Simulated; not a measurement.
**Si3Ru: from a guess to a relaxed structure**

The task: take a trial cell of Si3Ru to zero force and stress.

Method: DFT PBE, scalar-relativistic, plane waves, PAW.

## Step 1: The system as given

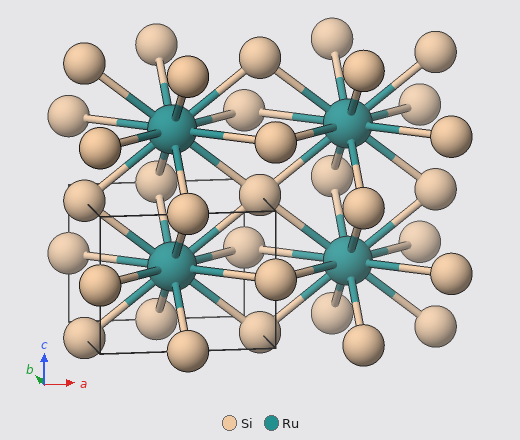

The starting structure, seen slightly off an axis (silicon light orange, ruthenium teal). 2×1×2 cells are drawn. Atoms on the faces are drawn again on the opposite ones.

Structure file:

```xyz
4
Lattice="4.2779 0.0000 0.0000 0.0000 4.2779 0.0000 0.0000 0.0000 3.3470" Properties=species:S:1:pos:R:3 pbc="T T T"
Si    0.0000    0.0000    1.6735
Si    0.0000    2.1390    0.0000
Si    2.1390    0.0000    0.0000
Ru    2.1390    2.1390    1.6735
```

The cell is invented: species swapped into a database cell of Fe3Pt (P4/mmm, No. 123), with Si on the Fe sites and Ru on the Pt sites. Lengths come from tabulated atomic sizes and are only a guess.

## Step 2: The guess as it stands, on a coarse mesh

input.yaml

```yaml
crystal:
  lattice:
    - [4.27792664, 0.0, 0.0]
    - [0.0, 4.27792664, 0.0]
    - [0.0, 0.0, 3.34697894]
  atoms:
    - { symbol: Si, position: [0.0, 0.0, 0.5] }
    - { symbol: Si, position: [0.0, 0.5, 0.0] }
    - { symbol: Si, position: [0.5, 0.0, 0.0] }
    - { symbol: Ru, position: [0.5, 0.5, 0.5] }
basis:
  ecutwfc: 420
kpoints:
  mp_grid: { grid: [4, 4, 6] }
hamiltonian:
  xc: pbe
scf:
  occupations: { method: gaussian, width: 0.1 }
  lower_state_search: "off"
output:
  forces: true
  stress: true
  eigenvalues: true
```

On the command line:

```console
$ dft run input.yaml --threads 1 --pin off --max-ram 2560MiB --backend cpu --events-out ev --progress --plain --runs-dir out
```

What it wrote (excerpt; [...] marks lines left out):

```text
[...]
SCF converged after 6 iterations
Free energy (F): -7784.862582 eV
[...]
E sigma→0 (E₀):  -7784.853805 eV
Entropy (-TS):   -0.017555 eV (-4.389 meV/atom)
Fermi energy:    12.467557 eV
[...]
--- Forces (eV/Å), atoms counted from 1 ---
  atom   1  Si     0.00000000     0.00000000     0.00000000
  atom   2  Si    -0.00000000    -0.00000000     0.00000000
  atom   3  Si    -0.00000000     0.00000000     0.00000000
  atom   4  Ru    -0.00000000    -0.00000000     0.00000000
[...]
--- Stress (GPa, compression-positive) ---
      -11.158716       0.000000       0.000000
        0.000000     -11.158716       0.000000
        0.000000       0.000000     -14.819201
  P = ⅓ Tr σ = -12.3789 GPa (-123.789 kbar)
--- Band table (eV; the first three rows and the last of 24) ---
  k-point 0: bands = ["-59.8453", "-29.9048", "-29.8474", "-29.8474", "-0.4129", "5.5251", "7.6493", "7.6493", "7.7575", "10.3705", "10.9569", "10.9569", "11.0925", "11.3787", "13.3929", "14.3684", "14.3684", "15.1657"]
[...]
```

Run time: 1.9 s. Hardware: 1 thread of Intel Xeon Platinum 8259CL at 2.50GHz (Skylake/Cascade Lake), shared host; peak memory 0.39 GiB.

Read-out: pressure -12.4 GPa, largest force 0.00 eV/Å, gap on this mesh none (metal). A guess like this is first relaxed loosely on the coarse mesh.

## Step 3: Coarse relaxation

input.yaml, as its differences from that of step 2:

```diff
@@ -23 +23,6 @@
   eigenvalues: true
+relax:
+  adjacent_minimum: "off"
+  f_tol: 0.04
+  max_steps: 70
+  cell: { stress_tol: 0.4 }
```

On the command line:

```console
$ dft run input.yaml --threads 1 --pin off --max-ram 2560MiB --backend cpu --events-out ev --progress --plain --runs-dir out
```

What it wrote (excerpt; [...] marks lines left out):

```text
Warning: RAYON_NUM_THREADS=1 ignored (pool sized by the plan → 1); use --threads N
[...]
Pseudopotentials: kind: paw
Pseudopotential: Si, paw, valence charge 4, recommended cutoff 420 eV (normal), Si.paw
Pseudopotential: Ru, paw, valence charge 16, recommended cutoff 420 eV (normal), Ru.paw
Functional definition: PBE
[...]
Crystal: 4 atoms, lattice volume = 61.252 Å³
Basis set: ecut = 420 eV, 1171 PW (Γ), exchange–correlation on 60×60×48 points (8 copies of the dense FFT grid, shifted against one another)
Bands: 18, of which v1, the nominal top of the filled ones, is band 14 counted from 1 (13 counted from 0)
Symmetry: 16 space group operations
Space group: P4/mmm (ITA 123), of the structure as read, at distance tolerance 3.9e-5 Å
k-points: 24 of 96
[...]
SCF iter   1: F=—  HF=-7784.862470 eV  |F-HF|=—  |Δ(HF+E_count)|=         —  Δρ=5.24e-3  dr2=6.62e-3  ethr=1.77e-3  ⟨swp⟩=5.2  Hψ=2122  notcnv=0
[...]
        0.000000       0.000000       0.049832
  P = ⅓ Tr σ = 0.1352 GPa (1.352 kbar)
--- Band table (eV; the first three rows and the last of 24) ---
  k-point 0: bands = ["-58.2274", "-28.2703", "-28.2703", "-28.2439", "0.4595", "6.5763", "8.7431", "8.7431", "9.1541", "11.6155", "12.3832", "12.6344", "12.6344", "13.8321", "15.4513", "15.9493", "15.9493", "17.9905"]
[...]
--- Relaxed structure (3 steps of the walk, 3 accepted, 1 SCFs on fresh bases) ---
  F+E_penalty+E_count = -7785.14598672 eV   max|allowed force component| = 1.417e-29 eV/Å   (the final SCF, on the basis selected at the relaxed cell)
  cell:  # Å, volume = 55.1489 Å³
    - [4.1976513399550335, 1.2540605912436833e-33, 0.0]
    - [1.2540605912436833e-33, 4.1976513399550335, 0.0]
    - [0.0, 0.0, 3.129853546316654]
  atoms:
    - { symbol: Si, position: [2.0883380707644358e-37, 8.793002403218678e-38, 0.49999999999999994] }
    - { symbol: Si, position: [-4.1437023825167886e-36, 0.5, 0.0] }
    - { symbol: Si, position: [0.5, 7.913702162897035e-37, 0.0] }
    - { symbol: Ru, position: [0.5, 0.5, 0.49999999999999994] }
```

Wall time 7.5 s (1 thread of Intel Xeon Platinum 8259CL at 2.50GHz (Skylake/Cascade Lake), shared host); peak memory 0.4 GiB.

Relaxation path:

```csv
step,E - E(step 1) (eV/cell),largest force component (eV/Å),pressure (GPa),volume (Å³)
1,0.0000,0.0000,-12.38,61.25
2,-0.2748,0.0000,0.86,54.87
3,-0.2846,0.0000,0.14,55.15
4,-0.2834,0.0000,0.14,55.15
```

Step 1 is the start. Step 4 repeats the geometry before it on a plane-wave basis chosen anew for that cell, so its energy need not be comparable with the rows above.

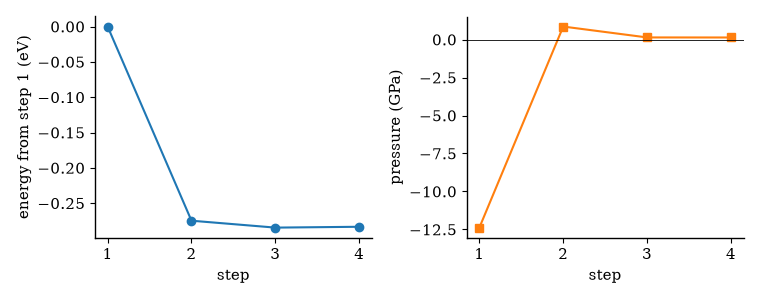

Energy and pressure along the relaxation.

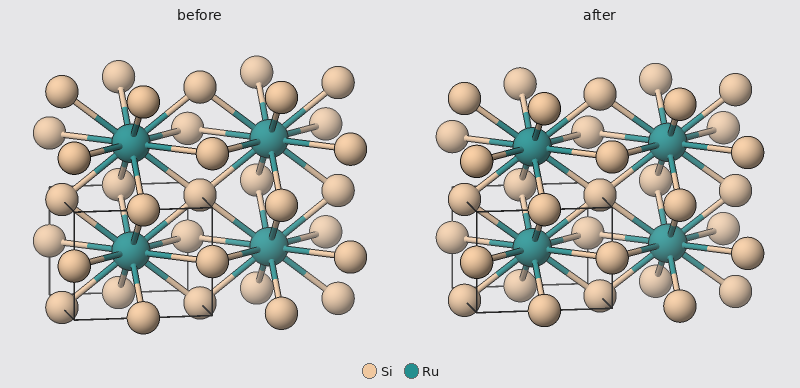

The structure before (left) and after (right) the relaxation, drawn at the same scale.

|  | before | after | change |
| --- | --- | --- | --- |
| a (Å) | 4.278 | 4.198 | -1.9 % |
| b (Å) | 4.278 | 4.198 | -1.9 % |
| c (Å) | 3.347 | 3.130 | -6.5 % |
| volume (Å³/atom) | 15.31 | 13.79 | -10.0 % |
| shortest distance (Å) | 2.716 | 2.618 | -3.6 % |
| space group (0.01 Å) | P4/mmm | P4/mmm | same |

Forces and stress were held to the start's 16 operations: a distortion of lower symmetry was not tested.

## Step 4: Spin check on a coarse mesh

input.yaml

```yaml
crystal:
  lattice:
    - [4.19765134, 0.0, 0.0]
    - [0.0, 4.19765134, 0.0]
    - [0.0, 0.0, 3.1298535463]
  atoms:
    - { symbol: Si, position: [0.0, 0.0, 0.5] }
    - { symbol: Si, position: [0.0, 0.5, 0.0] }
    - { symbol: Si, position: [0.5, 0.0, 0.0] }
    - { symbol: Ru, position: [0.5, 0.5, 0.5], spin: 1.0 }
basis:
  ecutwfc: 420
kpoints:
  mp_grid: { grid: [4, 4, 6] }
hamiltonian:
  xc: pbe
scf:
  occupations: { method: gaussian, width: 0.1 }
  lower_state_search: "off"
output:
  forces: true
  stress: true
  eigenvalues: true
  populations: true
magnetization:
  spin_polarized: true
```

On the command line:

```console
$ dft run input.yaml --threads 1 --pin off --max-ram 2560MiB --backend cpu --events-out ev --progress --plain --runs-dir out
```

What it wrote (excerpt; [...] marks lines left out):

```text
[...]
SCF converged after 15 iterations
Magnetization: -0.0000 μB (14.0000 up, 14.0000 down)
Absolute magnetization: 0.0000 μB (∫|ρ↑−ρ↓|, with the PAW one-centre terms)
Spin contamination: 0.0000 ħ² per cell (⟨S²⟩ above its minimum at these occupations)
Per-site moments (μB) at R_I (Å): [(-1.005257509441512e-6, 1.079936108007942), (1.8690184033551424e-7, 1.079936108007942), (1.8690184060103392e-7, 1.079936108007942), (3.0510931711481996e-8, 1.079936108007942)]
Free energy (F): -7785.145987 eV
[...]
E sigma→0 (E₀):  -7785.137629 eV
Entropy (-TS):   -0.016715 eV (-4.179 meV/atom)
Fermi energy:    14.360890 eV
[...]
--- Forces (eV/Å), atoms counted from 1 ---
  atom   1  Si     0.00000000     0.00000000     0.00000000
  atom   2  Si     0.00000000     0.00000000     0.00000000
  atom   3  Si     0.00000000    -0.00000000    -0.00000000
  atom   4  Ru     0.00000000    -0.00000000    -0.00000000
[...]
--- Stress (GPa, compression-positive) ---
        0.177882       0.000000       0.000000
        0.000000       0.177882       0.000000
        0.000000      -0.000000       0.049833
  P = ⅓ Tr σ = 0.1352 GPa (1.352 kbar)
--- Band table (eV; the first three rows and the last of 48) ---
  k-point 0 ↑: bands = ["-58.2274", "-28.2703", "-28.2703", "-28.2439", "0.4595", "6.5763", "8.7431", "8.7431", "9.1541", "11.6155", "12.3832", "12.6344", "12.6344", "13.8321", "15.4513", "15.9493", "15.9493", "17.9905", "19.2863"]
[...]
--- Löwdin populations: 4 sites ---
  site symbol       q [e]    m [muB]
     0     Si      3.9386    -0.0000
     1     Si      3.8482     0.0000
     2     Si      3.8482     0.0000
     3     Ru     15.9918    -0.0000
  spilling = 0.013325 (of n_electrons = 28.000000)
```

Run time: 5.5 s. Hardware: 1 thread of Intel Xeon Platinum 8259CL at 2.50GHz (Skylake/Cascade Lake), shared host; peak memory 0.4 GiB.

Per atom:

```tsv
atom	Löwdin electrons
Si1	3.94
Si2	3.85
Si3	3.85
Ru4	15.99
```

The Löwdin counts miss 0.37 of the 28 electrons, which the atomic orbitals do not span, so they are no charges.

The same cell is solved with trial moments on Ru. The largest site moment that stays is 0.00 μB and the cell's total 0.00 μB. The workflow keeps spin only above 0.25 μB on a site, so the next run goes without spin.

## Step 5: Full relaxation

The end of the coarse run is made exact in the group found at a tolerance of 0.06 Å and reduced to its primitive cell.

input.yaml

```yaml
crystal:
  lattice:
    - [4.19765134, 0.0, 0.0]
    - [0.0, 4.19765134, 0.0]
    - [0.0, 0.0, 3.1298535463]
  atoms:
    - { symbol: Si, position: [0.0, 0.0, 0.5] }
    - { symbol: Si, position: [0.0, 0.5, 0.0] }
    - { symbol: Si, position: [0.5, 0.0, 0.0] }
    - { symbol: Ru, position: [0.5, 0.5, 0.5] }
basis:
  ecutwfc: 420
kpoints:
  mp_grid: { grid: [12, 12, 14] }
hamiltonian:
  xc: pbe
scf:
  occupations: { method: gaussian, width: 0.1 }
output:
  forces: true
  stress: true
  eigenvalues: true
  write_density: true
  write_potential: true
  elf: true
  volumetric_format: npy
relax:
  adjacent_minimum: "off"
  f_tol: 0.01
  max_steps: 80
  cell: { stress_tol: 0.05 }
```

On the command line:

```console
$ dft run input.yaml --threads 1 --pin off --max-ram 2560MiB --backend cpu --events-out ev --progress --plain --runs-dir out
```

What it wrote (excerpt; [...] marks lines left out):

```text
Warning: RAYON_NUM_THREADS=1 ignored (pool sized by the plan → 1); use --threads N
[...]
Pseudopotentials: kind: paw
Pseudopotential: Si, paw, valence charge 4, recommended cutoff 420 eV (normal), Si.paw
Pseudopotential: Ru, paw, valence charge 16, recommended cutoff 420 eV (normal), Ru.paw
Functional definition: PBE
[...]
Crystal: 4 atoms, lattice volume = 55.149 Å³
Basis set: ecut = 420 eV, 1079 PW (Γ), exchange–correlation on 60×60×48 points (8 copies of the dense FFT grid, shifted against one another)
Bands: 18, of which v1, the nominal top of the filled ones, is band 14 counted from 1 (13 counted from 0)
Symmetry: 16 space group operations
Space group: P4/mmm (ITA 123), of the structure as read, at distance tolerance 3.8e-5 Å
k-points: 224 of 2016
[...]
SCF iter   1: F=—  HF=-7785.110802 eV  |F-HF|=—  |Δ(HF+E_count)|=         —  Δρ=5.73e-3  dr2=3.37e-2  ethr=1.77e-3  ⟨swp⟩=5.3  Hψ=20420  notcnv=0
[...]
--- Band table (eV; the first three rows and the last of 224) ---
  k-point 0: bands = ["-58.2525", "-28.2951", "-28.2951", "-28.2457", "0.4105", "6.2889", "8.5296", "8.5296", "9.0975", "11.5186", "11.9659", "12.7996", "12.7996", "14.5486", "15.3010", "15.5505", "15.5505", "18.5619"]
[...]
--- Relaxed structure (5 steps of the walk, 4 accepted, 1 SCFs on fresh bases) ---
  F+E_penalty+E_count = -7785.11179454 eV   max|allowed force component| = 7.141e-30 eV/Å   (the final SCF, on the basis selected at the relaxed cell)
  cell:  # Å, volume = 55.3264 Å³
    - [4.2646337808269665, 3.185853933838072e-34, 3.84957350338767e-34]
    - [3.185853933838072e-34, 4.2646337808269665, 1.7123964894379636e-33]
    - [3.068272769105645e-34, 1.276797378111704e-33, 3.042066701573715]
  atoms:
    - { symbol: Si, position: [1.4189084457935673e-36, -2.5873945153392697e-35, 0.49999999999999994] }
    - { symbol: Si, position: [1.535123470834515e-36, 0.5, -1.0254954563340992e-35] }
    - { symbol: Si, position: [0.5, 2.585434261904843e-35, 1.0174910168351505e-35] }
    - { symbol: Ru, position: [0.5, 0.5, 0.49999999999999994] }
```

Wall time 84 s (1 thread of Intel Xeon Platinum 8259CL at 2.50GHz (Skylake/Cascade Lake), shared host); peak memory 0.55 GiB.

Relaxation path:

| step | E - E(step 1) (eV/cell) | largest force component (eV/Å) | pressure (GPa) | volume (Å³) |
| --- | --- | --- | --- | --- |
| 1 | 0.0000 | 0.0000 | 0.29 | 55.15 |
| 2 | -0.0011 | 0.0000 | 0.01 | 55.26 |
| 3 | -0.0011 | 0.0000 | -0.35 | 55.46 |
| 4 | -0.0044 | 0.0000 | -0.04 | 55.33 |
| 5 | -0.0044 | 0.0000 | -0.01 | 55.33 |
| 6 | -0.0045 | 0.0000 | 0.00 | 55.33 |

Step 1 is the start. Step 6 repeats the geometry before it on a plane-wave basis chosen anew for that cell, so its energy need not be comparable with the rows above. Step 3 was tried and not accepted.

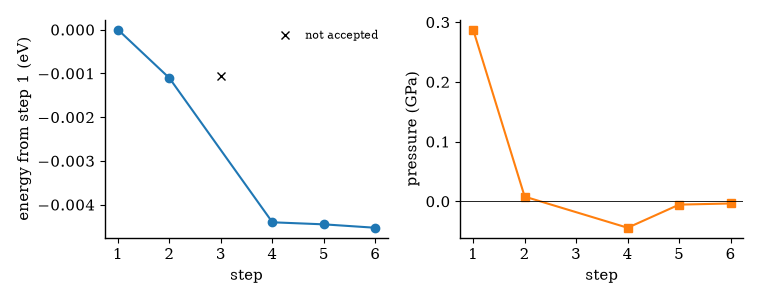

Energy and pressure along the relaxation.

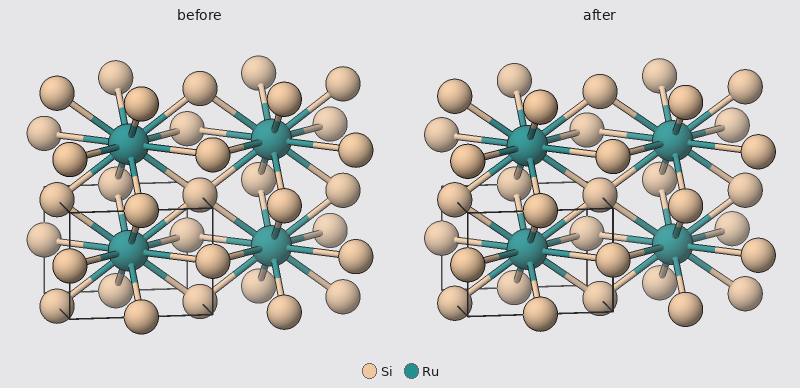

Before and after, at one scale.

|  | before | after | change |
| --- | --- | --- | --- |
| a (Å) | 4.198 | 4.265 | +1.6 % |
| b (Å) | 4.198 | 4.265 | +1.6 % |
| c (Å) | 3.130 | 3.042 | -2.8 % |
| volume (Å³/atom) | 13.79 | 13.83 | +0.3 % |
| shortest distance (Å) | 2.618 | 2.619 | 0.0 % |
| space group (0.01 Å) | P4/mmm | P4/mmm | same |

Forces and stress were held to the start's 16 operations: a distortion of lower symmetry was not tested.

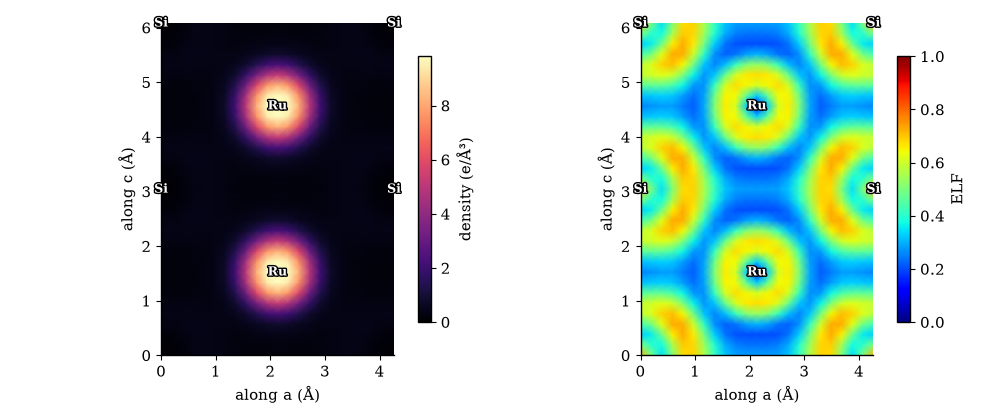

Density (left) and ELF (right) in a lattice plane of the grid's cell (edges 4.26 and 3.04 Å, at 0.500 of the third edge), which holds Si and Ru. Only atoms in the plane are labelled. Both are smooth fields of the valence electrons: close to the nuclei they are not physical.

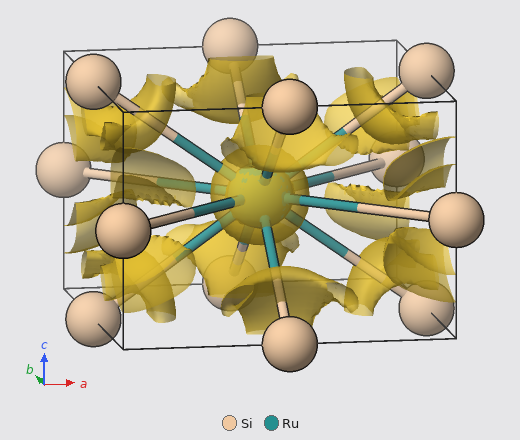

Surface of ELF = 0.64, drawn in one cell.

The highest ELF values outside the cores: 0.73 on the Si–Ru line, 0.9 Å from Si; 0.70 on the Si–Si line, 0.9 Å from Si; 0.70 in the shell around Si, 1.0 Å from Si.

## Step 6: Changing settings: n_extra_bands 16

input.yaml

```yaml
crystal:
  lattice:
    - [4.2646337808, 0.0, 0.0]
    - [0.0, 4.2646337808, 0.0]
    - [0.0, 0.0, 3.0420667016]
  atoms:
    - { symbol: Si, position: [0.0, 0.0, 0.5] }
    - { symbol: Si, position: [0.0, 0.5, 0.0] }
    - { symbol: Si, position: [0.5, 0.0, 0.0] }
    - { symbol: Ru, position: [0.5, 0.5, 0.5] }
basis:
  ecutwfc: 420
kpoints:
  mp_grid: { grid: [12, 12, 14] }
hamiltonian:
  xc: pbe
scf:
  occupations: { method: gaussian, width: 0.1 }
  n_extra_bands: 16
output:
  forces: true
  eigenvalues: true
  stress: true
```

On the command line:

```console
$ dft run input.yaml --threads 1 --pin off --max-ram 2560MiB --backend cpu --events-out ev --progress --plain --runs-dir out
```

What it wrote (excerpt; [...] marks lines left out):

```text
Warning: RAYON_NUM_THREADS=1 ignored (pool sized by the plan → 1); use --threads N
scf.n_extra_bands = 16 over 14 filled bands (N_el = 28.0): the run solves 30 bands
[...]
Pseudopotentials: kind: paw
Pseudopotential: Si, paw, valence charge 4, recommended cutoff 420 eV (normal), Si.paw
Pseudopotential: Ru, paw, valence charge 16, recommended cutoff 420 eV (normal), Ru.paw
Functional definition: PBE
[...]
Crystal: 4 atoms, lattice volume = 55.326 Å³
Basis set: ecut = 420 eV, 1059 PW (Γ), exchange–correlation on 60×60×48 points (8 copies of the dense FFT grid, shifted against one another)
Bands: 30, of which v1, the nominal top of the filled ones, is band 14 counted from 1 (13 counted from 0)
Symmetry: 16 space group operations
Space group: P4/mmm (ITA 123), of the structure as read, at distance tolerance 3.8e-5 Å
k-points: 224 of 2016
[...]
SCF iter   1: F=—  HF=-7785.120968 eV  |F-HF|=—  |Δ(HF+E_count)|=         —  Δρ=7.63e-3  dr2=7.40e-2  ethr=1.77e-3  ⟨swp⟩=5.0  Hψ=32083  notcnv=0  defer=636
[...]
SCF iter   6: F=-7785.111795 eV  HF=-7785.111795 eV  |F-HF|=9.74e-10  |Δ(HF+E_count)|=   2.41e-8  Δρ=4.05e-6  dr2=3.14e-9  ethr=3.57e-10  ⟨swp⟩=8.9  Hψ=33813  notcnv=0
[...]
SCF converged after 6 iterations
Free energy (F): -7785.111795 eV
[...]
E sigma→0 (E₀):  -7785.104968 eV
Entropy (-TS):   -0.013652 eV (-3.413 meV/atom)
Fermi energy:    14.435961 eV
[...]
--- Forces (eV/Å), atoms counted from 1 ---
  atom   1  Si    -0.00000000     0.00000000     0.00000000
  atom   2  Si    -0.00000000     0.00000000     0.00000000
  atom   3  Si    -0.00000000     0.00000000     0.00000000
  atom   4  Ru     0.00000000     0.00000000     0.00000000
[...]
--- Stress (GPa, compression-positive) ---
        0.000290       0.000000       0.000000
        0.000000       0.000290       0.000000
        0.000000       0.000000      -0.011204
  P = ⅓ Tr σ = -0.0035 GPa (-0.035 kbar)
--- Band table (eV; the first three rows and the last of 224) ---
[...]
```

Run time: 14 s. Hardware: 1 thread of Intel Xeon Platinum 8259CL at 2.50GHz (Skylake/Cascade Lake), shared host; peak memory 0.59 GiB.

```tsv
run	ending	energy change	pressure (GPa)	gap (eV)	force (eV/Å)	cycles	time
step 5	converged	0	0.0	0.00	0.00	-	84 s
variant	converged	0.0 meV/atom	0.0	0.00	0.00	6	14 s
```

Same state: the changed band count leaves the energy within 0.5 meV/atom.

## Step 7: What came out

| quantity | value |
| --- | --- |
| symmetry at the end (tolerance 0.05 Å) | space group P4/mmm (No. 123) |
| conventional cell | a = 4.265 Å, b = 4.265 Å, c = 3.042 Å, α = 90.00°, β = 90.00°, γ = 90.00° |
| volume | 13.83 Å³/atom |
| energy over the elements | +0.25 eV/atom |
| gap on the mesh | none (metal) |

The space group P4/mmm (No. 123) is kept, and the volume per atom shrinks by 9.7 % from the first guess. With a positive formation energy it can't be a ground state. No finished test with a distortion of lower symmetry is shown, so the end may be a saddle point. Other magnetic orders were not searched.
